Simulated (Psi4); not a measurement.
# A workflow on GeH2Cl2 (dichlorogermane), part 2 of 2

Psi4 1.11.

## 6. The doublet anion: a structure relaxation at UCAM-B3LYP/def2-SVPD (density fitting) (run 5)

The input, cl2geh2.xyz:

```xyz
5
Cl2GeH2
Cl    -1.787481    -0.157775     0.984241
Ge     0.028125     0.084249    -0.162543
Cl     1.593897    -1.038202     0.816526
H     -0.200486    -0.532153    -1.535840
H      0.413477     1.556694    -0.122963
```

The input, job.py:

```python
import psi4

psi4.set_memory(1600000000)
psi4.set_num_threads(1)
psi4.set_output_file('output.dat', False)

with open('cl2geh2.xyz') as f:
    atoms = ''.join(f.readlines()[2:])
m = psi4.geometry('-1 2\n' + atoms + 'symmetry c1')

psi4.set_options({
    'basis': 'def2-SVPD',
    'reference': 'uks',
    'geom_maxiter': 50,
})

result, w = psi4.optimize("cam-b3lyp", molecule=m, return_wfn=True)
print(f'total energy {result:.8f} hartree = {result * 27.211386:.5f} eV')
m.save_xyz_file('final.xyz', False)
for k, v in sorted(psi4.core.scalar_variables().items()):
    print(f'{k:45s} {v:18.10f}')
```

Command:

```
python job.py
```

output.dat:

```text
[...]
  Running in c1 symmetry.
[...]
  Nuclear repulsion =  344.573849491386170
[...]
  Multiplicity = 2
[...]
  Nalpha       = 35
  Nbeta        = 34
[...]
    Number of basis functions: 108
[...]
   @DF-UKS iter   1: -2996.80008408940012   -1.89858e+00   2.26082e-02 DIIS/ADIIS
[...]
   @DF-UKS iter   8: -2998.33322876350940   -3.18323e-12   3.43753e-09 DIIS
[...]
   @S^2 Observed:                7.532801085E-01
[...]
  @DF-UKS Final Energy: -2998.33322876350940
   => Energetics <=
    Nuclear Repulsion Energy =            300.6674930984913772
    One-Electron Energy =               -4778.8875583355684284
    Two-Electron Energy =                1585.5647489782195407
    DFT Exchange-Correlation Energy =    -105.6779125046515873
    Empirical Dispersion Energy =           0.0000000000000000
    VV10 Nonlocal Energy =                  0.0000000000000000
    Total Energy =                      -2998.3332287635093962
[...]
 Multipole Moments:
 ------------------------------------------------------------------------------------
     Multipole            Electronic (a.u.)      Nuclear  (a.u.)        Total (a.u.)
 ------------------------------------------------------------------------------------
 L = 1.  Multiply by 2.5417464519 to convert [e a0] to [Debye]
 Dipole X            :         -0.0454890            0.0724897            0.0270008
 Dipole Y            :         -0.2484417            0.3959055            0.1474638
 Dipole Z            :          0.3870722           -0.6168211           -0.2297489
 Magnitude           :                                                    0.2743341
[...]
  -Total Gradient:
     Atom            X                  Y                   Z
    ------   -----------------  -----------------  -----------------
       1       -0.000003261637     0.000010623219    -0.000014288950
       2       -0.000004198810    -0.000023034819     0.000035879420
       3        0.000006663076     0.000008042109    -0.000014784821
       4        0.000006731562     0.000033370861    -0.000039426738
       5        0.000003427051     0.000022124940    -0.000047033753
[...]
    Final optimized geometry and variables:
    Molecular point group: c1
    Full point group: C1
    Geometry (in Angstrom), charge = -1, multiplicity = 2:
    CL          -2.355453665075     0.483503920871     0.308727709800
    GE           0.018490934188     0.100988597404    -0.157340331232
    CL           2.310084775072    -0.731287038522     0.077318622105
    H           -0.186719023601    -0.410881772911    -1.607582932033
    H            0.404640181330     1.601063837583    -0.246721788592
[...]
```

Standard output:

```text
Optimizer: Optimization complete!
total energy -2998.33322876 hartree = -81588.80284 eV
CURRENT ENERGY                                  -2998.3332287635
CURRENT REFERENCE ENERGY                        -2998.3332287635
DD SOLVATION ENERGY                                 0.0000000000
DFT FUNCTIONAL TOTAL ENERGY                     -2998.3332287635
DFT TOTAL ENERGY                                -2998.3332287635
DFT VV10 ENERGY                                     0.0000000000
DFT XC ENERGY                                    -105.6779125047
GRID ELECTRONS ALPHA                               34.9999960303
GRID ELECTRONS BETA                                33.9999952104
GRID ELECTRONS TOTAL                               68.9999912407
NUCLEAR REPULSION ENERGY                          300.6674930985
ONE-ELECTRON ENERGY                             -4778.8875583356
OPTIMIZATION ITERATIONS                            11.0000000000
PCM POLARIZATION ENERGY                             0.0000000000
PE ENERGY                                           0.0000000000
SCF ITERATION ENERGY                            -2998.3332287635
SCF ITERATIONS                                      8.0000000000
SCF TOTAL ENERGY                                -2998.3332287635
TWO-ELECTRON ENERGY                              1585.5647489782
XC GRID RADIAL POINTS                              75.0000000000
XC GRID SPHERICAL POINTS                          302.0000000000
XC GRID TOTAL POINTS                           108829.0000000000
```

Run time: 1.7 min. Hardware: 1 thread of Intel Xeon 6975P-C (Granite Rapids), shared host; peak memory 0.72 GiB.

Steps, from the record of the run:

```tsv
step	energy from the first frame kept (eV)	largest force (eV/Å)
0	0.0000	3.1770
1	-0.7821	1.7459
2	-1.2766	0.5700
3	-1.4411	0.6289
4	-1.5393	0.6459
5	-1.6678	0.5634
6	-1.7479	0.1784
7	-1.7517	0.0638
8	-1.7521	0.0468
9	-1.7524	0.0127
10	-1.7525	0.0027
```

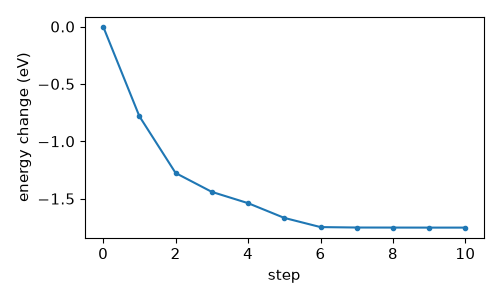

Energy along the run.

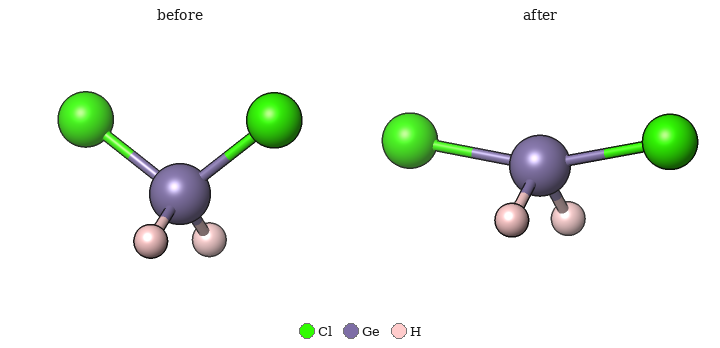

Before and after, at one scale.

After the run. Bond lengths: Cl1–Ge2 2.449 Å, Ge2–Cl3 2.449 Å, Ge2–H4 1.552 Å, Ge2–H5 1.552 Å. Angles: Cl1–Ge2–Cl3 160.3°, Cl1–Ge2–H4 95.8°, Cl1–Ge2–H5 95.8°, Cl3–Ge2–H4 95.8°, Cl3–Ge2–H5 95.8°, H4–Ge2–H5 107.3°.

## 7. Results

What follows sums up all 2 parts.

```
                                                               quantity           value
                    run 1, CAM-B3LYP/def2-SVPD: total energy at the end  -2998.29050 Eh
                              run 1, CAM-B3LYP/def2-SVPD: dipole moment          2.23 D
                                run 1, CAM-B3LYP/def2-SVPD: HOMO energy       -10.46 eV
                                run 1, CAM-B3LYP/def2-SVPD: LUMO energy        -0.15 eV
                              run 1, CAM-B3LYP/def2-SVPD: HOMO–LUMO gap        10.31 eV
                                    doublet cation, run 2: total energy  -2997.86751 Eh
              doublet cation, run 2: HOMO energy (highest over α and β)       -15.85 eV
               doublet cation, run 2: LUMO energy (lowest over α and β)       -12.57 eV
                                            doublet cation, run 2: ⟨S²⟩           0.758
                         doublet cation, run 3: total energy at the end  -2997.86839 Eh
              doublet cation, run 3: HOMO energy (highest over α and β)       -16.00 eV
               doublet cation, run 3: LUMO energy (lowest over α and β)       -12.50 eV
                                            doublet cation, run 3: ⟨S²⟩           0.760
                                     doublet anion, run 4: total energy  -2998.26883 Eh
               doublet anion, run 4: HOMO energy (highest over α and β)         1.30 eV
                doublet anion, run 4: LUMO energy (lowest over α and β)         4.54 eV
                                             doublet anion, run 4: ⟨S²⟩           0.752
                          doublet anion, run 5: total energy at the end  -2998.33323 Eh
               doublet anion, run 5: HOMO energy (highest over α and β)        -2.42 eV
                doublet anion, run 5: LUMO energy (lowest over α and β)         2.56 eV
                                             doublet anion, run 5: ⟨S²⟩           0.753
 adiabatic electron affinity (to the doublet anion, no zero-point term)        1.163 eV
adiabatic ionisation energy (to the doublet cation, no zero-point term)       11.486 eV
```

What this shows: The adiabatic electron affinity (to the doublet anion, no zero-point term) is 1.16 eV (27 kcal/mol). The adiabatic ionisation energy (to the doublet cation, no zero-point term) is 11.49 eV (1108 kJ/mol). The optimisation (run 1, CAM-B3LYP/def2-SVPD) took 5 steps and changed the energy by -0.009 eV. The optimisation (doublet cation, run 3) took 8 steps and changed the energy by -0.024 eV. The HOMO (doublet anion, run 4) lies at positive energy, 1.30 eV; only total energies tell whether the electron is bound. The optimisation (doublet anion, run 5) took 11 steps and changed the energy by -1.752 eV.
